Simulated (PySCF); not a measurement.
# C₄H₅NO: a tour of settings, part 2 of 2

PySCF 2.14.0. Atoms count from 0. Earlier steps stand in the parts before.

## 5. NMR shieldings: X3LYP/6-31G* in chloroform

Job settings and geometry (Å):

```
{"job": {"kind": "nmr", "xc": "X3LYP", "basis": "6-31G*", "solvent": "chloroform", "pop": true}, "charge": 0, "multiplicity": 1}
N      2.943326    -0.765245     0.780555
C      2.006983    -0.255355     0.369043
C      0.812684     0.367893    -0.137392
C     -0.437026    -0.406372     0.291905
C     -1.690542     0.233708    -0.233633
O     -1.732321     1.223794    -0.904644
H      0.759424     1.394719     0.235012
H      0.866847     0.409448    -1.228788
H     -0.402272    -1.437269    -0.071851
H     -0.510416    -0.456474     1.382040
H     -2.611260    -0.306176     0.061649
```

Method: GIAO X3LYP/6-31G* NMR shielding, non-relativistic, IEF-PCM chloroform.

Log:

```text
coarse grid: 9592 points
cycle   1  E = -285.1612679283  dE =  8.576e-01  |g| = 8.313e-01  |ddm| = 3.421e+00
cycle   2  E = -284.7137752743  dE =  4.475e-01  |g| = 1.698e+00  |ddm| = 2.462e+00
cycle   3  E = -285.3018767675  dE = -5.881e-01  |g| = 1.180e-01  |ddm| = 1.774e+00
cycle   4  E = -285.3048054218  dE = -2.929e-03  |g| = 5.786e-02  |ddm| = 1.600e-01
cycle   5  E = -285.3054493957  dE = -6.440e-04  |g| = 2.900e-02  |ddm| = 6.505e-02
cycle   6  E = -285.3056173608  dE = -1.680e-04  |g| = 6.635e-03  |ddm| = 2.643e-02
cycle   7  E = -285.3056267205  dE = -9.360e-06  |g| = 1.569e-03  |ddm| = 5.344e-03
final grid: 93896 points
cycle   8  E = -285.2584360907  dE = -1.425e-05  |g| = 5.909e-03  |ddm| = 1.573e-02
cycle   9  E = -285.2584242540  dE =  1.184e-05  |g| = 9.717e-03  |ddm| = 1.307e-02
cycle  10  E = -285.2584440171  dE = -1.976e-05  |g| = 1.650e-03  |ddm| = 8.513e-03
cycle  11  E = -285.2584445645  dE = -5.474e-07  |g| = 1.938e-04  |ddm| = 1.458e-03
cycle  12  E = -285.2584445698  dE = -5.284e-09  |g| = 1.208e-04  |ddm| = 2.193e-04
cycle  13  E = -285.2584445725  dE = -2.691e-09  |g| = 5.112e-05  |ddm| = 1.302e-04
cycle  14  E = -285.2584445731  dE = -5.789e-10  |g| = 5.305e-06  |ddm| = 4.720e-05
converged SCF energy = -285.2584445731

GIAO shielding tensors (ppm)
atom      isotropic    diamagn.    paramagn.     s11        s22        s33       span
  0 N       21.617     346.937    -325.320   -122.095   -119.554    306.501    428.596
  1 C       83.594     255.187    -171.592    -23.871    -17.002    291.656    315.528
  2 C      182.612     250.189     -67.578    175.486    179.964    192.386     16.899
  3 C      150.947     250.955    -100.008    125.947    141.609    185.284     59.337
  4 C        4.203     247.066    -242.863    -78.038    -20.301    110.950    188.988
  5 O     -249.549     398.587    -648.136   -797.317   -347.876    396.545   1193.861
  6 H       29.933      29.332       0.601     25.218     29.384     35.199      9.981
  7 H       29.932      29.460       0.472     25.212     29.391     35.193      9.982
  8 H       29.519      30.644      -1.125     26.370     28.703     33.484      7.114
  9 H       29.517      30.549      -1.033     26.367     28.701     33.482      7.115
 10 H       22.442      26.072      -3.630     20.173     20.755     26.397      6.225
```

It took 5.9 s on 1 thread of Arm Neoverse V2, shared host; peak memory 0.52 GiB.

This run: σ C4 4.2, C1 83.6, C3 150.9, C2 182.6, H10 22.44, H8 29.52 ppm (means over like atoms).

## 6. J couplings: PW91/Sadlej pVTZ

The job, as its differences from that of step 5:

```diff
@@ -1,2 +1,2 @@
-{"job": {"kind": "nmr", "xc": "X3LYP", "basis": "6-31G*", "solvent": "chloroform", "pop": true}, "charge": 0, "multiplicity": 1}
+{"job": {"kind": "j", "xc": "PW91", "basis": "Sadlej pVTZ"}, "charge": 0, "multiplicity": 1}
 N      2.943326    -0.765245     0.780555
```

Level: PW91/Sadlej pVTZ indirect spin-spin coupling, non-relativistic, gas phase.

Log:

```text
coarse grid: 9592 points
cycle   1  E = -285.1479368428  dE =  7.872e-01  |g| = 8.728e-01  |ddm| = 4.332e+01
cycle   2  E = -283.7467373172  dE =  1.401e+00  |g| = 2.609e+00  |ddm| = 7.901e+00
cycle   3  E = -285.2978325480  dE = -1.551e+00  |g| = 2.481e-01  |ddm| = 4.464e+00
cycle   4  E = -285.3091639171  dE = -1.133e-02  |g| = 1.512e-01  |ddm| = 2.019e+00
cycle   5  E = -285.3137932008  dE = -4.629e-03  |g| = 6.069e-02  |ddm| = 5.851e-01
cycle   6  E = -285.3144074087  dE = -6.142e-04  |g| = 2.994e-02  |ddm| = 2.062e-01
cycle   7  E = -285.3146065808  dE = -1.992e-04  |g| = 4.479e-03  |ddm| = 1.178e-01
cycle   8  E = -285.3146117321  dE = -5.151e-06  |g| = 9.307e-04  |ddm| = 2.856e-02
final grid: 93896 points
cycle   9  E = -285.3344037858  dE = -2.147e-05  |g| = 1.223e-02  |ddm| = 7.650e-01
cycle  10  E = -285.3342159647  dE =  1.878e-04  |g| = 3.271e-02  |ddm| = 1.136e-01
cycle  11  E = -285.3344315364  dE = -2.156e-04  |g| = 4.244e-03  |ddm| = 5.244e-02
cycle  12  E = -285.3344356797  dE = -4.143e-06  |g| = 5.366e-04  |ddm| = 1.504e-02
cycle  13  E = -285.3344356980  dE = -1.833e-08  |g| = 4.684e-04  |ddm| = 3.313e-03
cycle  14  E = -285.3344357420  dE = -4.399e-08  |g| = 1.515e-04  |ddm| = 1.029e-03
cycle  15  E = -285.3344357474  dE = -5.402e-09  |g| = 1.628e-05  |ddm| = 9.710e-04
cycle  16  E = -285.3344357475  dE = -5.878e-11  |g| = 5.258e-06  |ddm| = 8.763e-05
converged SCF energy = -285.3344357475

Indirect spin-spin couplings (Hz)
  i      j    bonds     total        FC       PSO       DSO        SD
  0 N    1 C    1     -8.283    -5.027     1.575    -0.008    -4.823
  0 N    2 C    2      3.953     3.567     0.417     0.069    -0.099
  0 N    3 C    3     -0.149    -0.170     0.006     0.027    -0.013
  0 N    6 H    3     -0.413    -0.414    -0.235     0.207     0.029
  0 N    7 H    3     -0.414    -0.414    -0.235     0.207     0.029
  1 C    2 C    1     54.482    55.980    -1.757     0.259         -
  1 C    3 C    2     -0.307    -0.275    -0.083     0.052         -
  1 C    4 C    3      6.461     6.458     0.039    -0.036         -
  1 C    5 O    4     -0.287    -0.331     0.021     0.023         -
  1 C    6 H    2     -7.552    -7.438    -0.099    -0.015         -
  1 C    7 H    2     -7.573    -7.460    -0.099    -0.014         -
  1 C    8 H    3      2.119     2.047    -0.073     0.145         -
  1 C    9 H    3      2.096     2.024    -0.072     0.143         -
  1 C   10 H    4      0.683     0.713     0.209    -0.240         -
  2 C    3 C    1     26.788    26.823    -0.263     0.228         -
  2 C    4 C    2     -1.115    -1.020    -0.126     0.032         -
  2 C    5 O    3     -1.834    -1.951     0.128    -0.010         -
  2 C    6 H    1    117.879   116.412     0.521     0.946         -
  2 C    7 H    1    117.828   116.361     0.521     0.946         -
  2 C    8 H    2     -2.873    -2.878     0.114    -0.109         -
  2 C    9 H    2     -2.875    -2.881     0.114    -0.109         -
  2 C   10 H    3      2.770     2.929     0.258    -0.417         -
  3 C    4 C    1     27.559    29.513    -2.205     0.251         -
  3 C    5 O    2      1.994    -0.282     2.233     0.043         -
  3 C    6 H    2     -4.252    -4.328     0.160    -0.085         -
  3 C    7 H    2     -4.263    -4.339     0.160    -0.084         -
  3 C    8 H    1    112.790   111.300     0.570     0.920         -
  3 C    9 H    1    112.823   111.333     0.570     0.920         -
  3 C   10 H    2     28.181    28.591    -0.228    -0.181         -
  4 C    5 O    1     41.196    22.819    18.432    -0.056         -
  4 C    6 H    3      1.648     1.796    -0.175     0.027         -
  4 C    7 H    3      1.667     1.816    -0.176     0.028         -
  4 C    8 H    2     -3.627    -3.444    -0.199     0.016         -
  4 C    9 H    2     -3.611    -3.428    -0.199     0.016         -
  4 C   10 H    1    151.158   151.352    -1.244     1.051         -
  5 O    8 H    3     -0.337    -1.058     0.448     0.273         -
  5 O    9 H    3     -0.334    -1.055     0.448     0.273         -
  5 O   10 H    2     -2.215    -5.696     3.071     0.410         -
  6 H    7 H    2    -15.000   -14.656     1.598    -1.942         -
  6 H    8 H    3      8.709     9.505     1.957    -2.752         -
  6 H    9 H    3      2.300     2.343     0.296    -0.340         -
  6 H   10 H    4     -0.933    -0.434     1.102    -1.601         -
  7 H    8 H    3      2.295     2.339     0.299    -0.343         -
  7 H    9 H    3      8.716     9.512     1.957    -2.752         -
  7 H   10 H    4     -0.930    -0.431     1.102    -1.601         -
  8 H    9 H    2    -17.051   -16.782     1.703    -1.973         -
  8 H   10 H    3      0.038     0.067     0.309    -0.338         -
  9 H   10 H    3      0.037     0.067     0.310    -0.339         -
```

Run time: 25 s. Hardware: 1 thread of Arm Neoverse V2, shared host; peak memory 0.56 GiB.

The basis is not made for couplings: without tight functions at the nuclei these values are rough.

A choice of the couplings up to four bonds, sorted by the number of bonds, with means over like pairs; isotopes 13C, 1H, 15N, 17O:

```tsv
pair	bonds	J (Hz)	Fermi contact (Hz)	dihedral (°)
C4–H10	1	151.2	151.4	–
C2–H6	1	117.9	116.4	–
C3–H8	1	112.8	111.3	–
C1–C2	1	54.5	56.0	–
C4–O5	1	41.2	22.8	–
C3–C4	1	27.6	29.5	–
C2–C3	1	26.8	26.8	–
N0–C1	1	-8.3	-5.0	–
C3–H10	2	28.2	28.6	–
H8–H9	2	-17.1	-16.8	–
H6–H7	2	-15.0	-14.7	–
C1–H6	2	-7.6	-7.4	–
C3–H6	2	-4.3	-4.3	–
N0–C2	2	4.0	3.6	–
C4–H8	2	-3.6	-3.4	–
C2–H8	2	-2.9	-2.9	–
O5–H10	2	-2.2	-5.7	–
H6–H8	3	8.7	9.5	180
C1–C4	3	6.5	6.5	-180
C2–H10	3	2.8	2.9	180
H6–H9	3	2.3	2.3	-61
C1–H8	3	2.1	2.0	-59
C2–O5	3	-1.8	-2.0	0
C4–H6	3	1.7	1.8	59
```

Where two rows join the same classes of atoms, they are the two kinds of pair (J and J′ of an AA′XX′ pattern), each a mean over its own pairs alone.

The spin-dipole term was solved for some atoms only; pairs without it lack that part.

The response was solved for the nuclei of C, H, N alone, so couplings that need other nuclei can be missing.

Quadrupole couplings from the field gradients of the same density:

```tsv
atom	isotope	eQq/h (MHz)	η
O5	17O	11.3	0.49
N0	14N	-3.609	0.01
```

Joined with the shifts from before (PBE0/pcSseg-1, unscaled), the couplings predict the line list below for 600 MHz.

1H NMR δ 10.09 (s, 1H), 2.79 (t, J = 4.4 Hz, 2H), 2.45 (t, J = 4.4 Hz, 2H). The letters are first-order; like nuclei with unlike couplings give more lines.

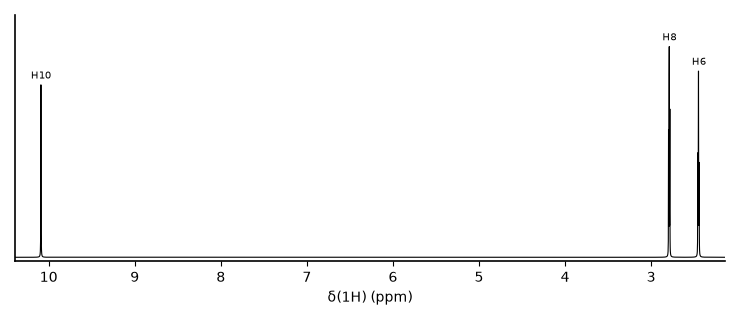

Simulated proton spectrum at 600 MHz, by exact diagonalisation of each spin system; lines 1.2 Hz wide, exchangeable protons uncoupled.

## 7. Side by side: electronic excitations

Excitations and ground-state properties, with basis size and wall time:

```tsv
run	lowest singlet (eV)	brightest (eV)	f	gap (eV)	α (Å³)	μ (D)	functions	time
BLYP/6-31++G** in benzene	4.35	4.35	0.000	4.16	9.04	3.37	138	6.3 s
BP86/cc-pVDZ in cyclohexane	4.37	8.08	0.096	4.13	7.73	3.08	109	9.3 s
```

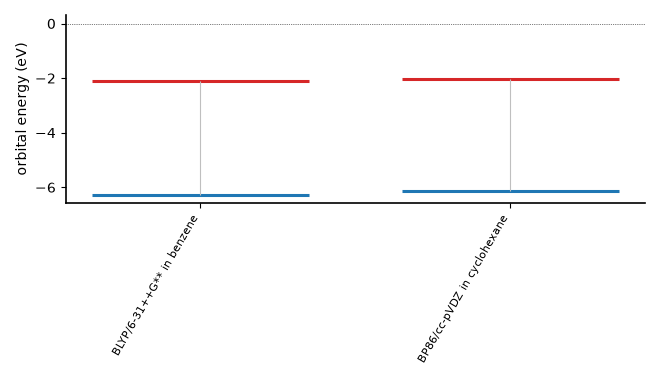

HOMO (blue) and LUMO (red) run by run.

## 8. Run by run: NMR shifts

Isotropic shieldings (ppm) of some atoms, chosen among heavy atoms and hydrogens apart, means over like atoms, with basis size and wall time:

```tsv
run	C4	C1	C3	H10	H6	N0	O5	functions	time
PBE0/pcSseg-1	-16.5	63.4	140.3	21.63	29.27	-33.9	-353.9	127	9.3 s
X3LYP/6-31G* in chloroform	4.2	83.6	150.9	22.44	29.93	21.6	-249.5	94	5.9 s
```

## 9. Outcome

This closing draws on all 2 parts.

| quantity | value |
| --- | --- |
| lowest singlet (BLYP/6-31++G**) | 4.35 eV (285 nm), f = 0.000 |
| 13C shifts against TMS (PBE0/pcSseg-1) | 203.5, 123.6, 46.6, 10.6 ppm |
| 1H shifts against TMS (PBE0/pcSseg-1, means over atoms taken as alike) | 10.09, 2.79, 2.45 ppm |
| 15N shifts against NH3 (PBE0/pcSseg-1) | 301.7 ppm |
| 17O shifts against H2O (PBE0/pcSseg-1) | 690.0 ppm |
| largest coupling of the table (PW91/Sadlej pVTZ) | 1J(C,H) C4–H10, 151.2 Hz |
| range of the lowest singlet | 4.35 to 4.37 eV |
| range of the shielding of O5 | -353.9 to -249.5 ppm |

In words: Single values in the summary come from the first run of each kind that ended normally (BLYP/6-31++G**; PBE0/pcSseg-1; PW91/Sadlej pVTZ), which need not be the best level. The lowest singlet, at 4.35 eV, is HOMO→LUMO 1.00 and is dark. The most deshielded carbon is C4 (aldehyde carbonyl carbon), at 203.5 ppm: the double bond to the heteroatom, with no lone-pair donor beside it, deshields it most. H10 (hydrogen on an aldehyde carbonyl carbon) lies farthest downfield among hydrogen, at 10.09 ppm; the C=O anisotropy and electron withdrawal place aldehyde protons far downfield. At PBE0/pcSseg-1: The widest tensor belongs to O5: span 1378 ppm, with a paramagnetic part of -754 ppm. In the run at PW91/Sadlej pVTZ, the largest coupling of the table is C4–H10, 151.2 Hz, of which the Fermi-contact term gives 151.4 Hz. Couplings across rotatable bonds belong to this one conformer; where others are populated, the observed values are averages, and the simulated multiplets take (2 J gauche + J anti)/3 across rotating chain bonds. The lowest singlet runs from 4.35 eV (BLYP/6-31++G** in benzene) to 4.37 eV (BP86/cc-pVDZ in cyclohexane), while the orbital gap spans 4.13 to 4.16 eV. The lowest state need not be the same one in every run. The runs solved for a few states only, so the brightest column depends on that window. Couplings from bases without tight functions are rough.
